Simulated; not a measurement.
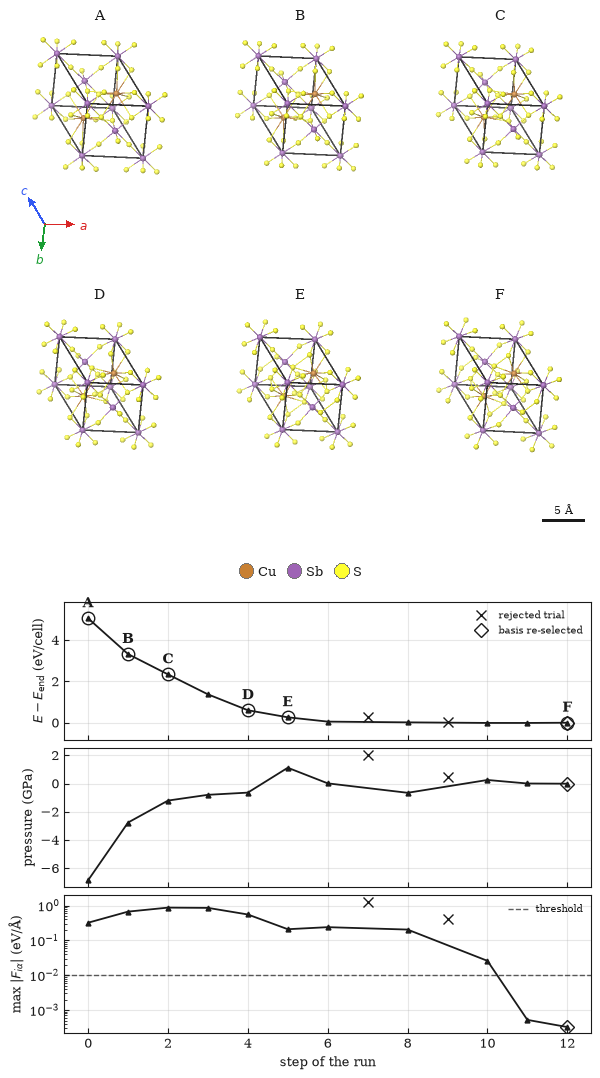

Frames of a relaxation of crystalline CuSbS3 (built on the SrTiO3-140 type type), marked on the history of the run. A ball-and-stick model of the cell of the calculation, seen from a free direction.

The calculation used an electronic-structure code, DFT, PBEsol, plane waves, PAW.

The input:
```yaml
crystal:
  lattice:
    - [-3.68575129, 3.68575129, 5.23614033]
    - [3.68575129, -3.68575129, 5.23614033]
    - [3.68575129, 3.68575129, -5.23614033]
  atoms:
    - { symbol: Cu, position: [0.75, 0.25, 0.5] }
    - { symbol: Cu, position: [0.25, 0.75, 0.5] }
    - { symbol: Sb, position: [0.0, 0.0, 0.0] }
    - { symbol: Sb, position: [0.5, 0.5, 0.0] }
    - { symbol: S, position: [0.77095745, 0.27095745, 0.0419149] }
    - { symbol: S, position: [0.27095745, 0.22904255, 0.5] }
    - { symbol: S, position: [0.72904255, 0.77095745, 0.5] }
    - { symbol: S, position: [0.22904255, 0.72904255, 0.9580851] }
    - { symbol: S, position: [0.75, 0.75, 0.0] }
    - { symbol: S, position: [0.25, 0.25, 0.0] }
kpoints:
  mp_grid: { grid: [4, 4, 4] }
hamiltonian:
  xc: pbesol
scf:
  occupations: { method: fermi_dirac, width: 0.03 }
relax:
  f_tol: 0.01
  cell: {}
  max_steps: 120
output:
  write_density: true
  write_potential: true
  elf: true
  volumetric_format: npy
```

Run as
```bash
dft run input.yaml --threads 4 --pin off --max-ram 4608MiB --backend cpu --events-out ev --progress --plain --runs-dir out
```

**Describe the path.**

The largest moves relative to the cell, 1.07 Å, are those of S5, S6, S7 and S8. S6 goes along [1 −1 0]. Cu and Sb stay in place. The volume changes by −22.3 %, with a = b = c 7.388 → 6.807 Å (−7.9 %), α 120.2° → 120.6°, β 120.2° → 120.6°, γ 89.7° → 89.0°. Some distances before and after: S5–S8 4.775 → 2.240 Å, Cu1–S5 3.543 → 2.674 Å, Cu1–S10 3.686 → 3.373 Å, Sb3–S10 2.618 → 2.428 Å. Among the angles between lasting bonds that change: Sb3–S8–Sb4 170.4° → 124.1°. The space group stays I4/mcm (No. 140). Over 9 accepted moves (12 points after the start) the energy falls by 5.052 eV per cell of the calculation. Largest force component: 0.32 eV/Å at the start, 0.00033 eV/Å at the end. Pressure: −6.85 GPa at the start and −0.01 GPa at the end. The line search rejected the trial steps at points 7, 9 of the run, counted from 0. The SCF was repeated once at an unchanged geometry on a basis and grid sized afresh for the cell, which shifted the energy by 10.5 meV per cell of the calculation at most. The run took 63 s on 4 threads of Arm Neoverse V1 (shared host), peak memory 0.89 GiB. Energy changes below include the shifts from bases selected anew. From step 0 to 1: S atoms move most (0.16 Å), volume −14.0 %, energy −1.729 eV per cell of the calculation. From step 1 to 2: S atoms move most (0.18 Å), volume −5.7 %, energy −0.983 eV per cell of the calculation. From step 2 to 4: S atoms move most (0.36 Å), volume −5.7 %, energy −1.735 eV per cell of the calculation. From step 4 to 5: S atoms move most (0.18 Å), volume −2.4 %, energy −0.342 eV per cell of the calculation. From step 5 to 12: S atoms move most (0.20 Å), volume +4.0 %, energy −0.263 eV per cell of the calculation.
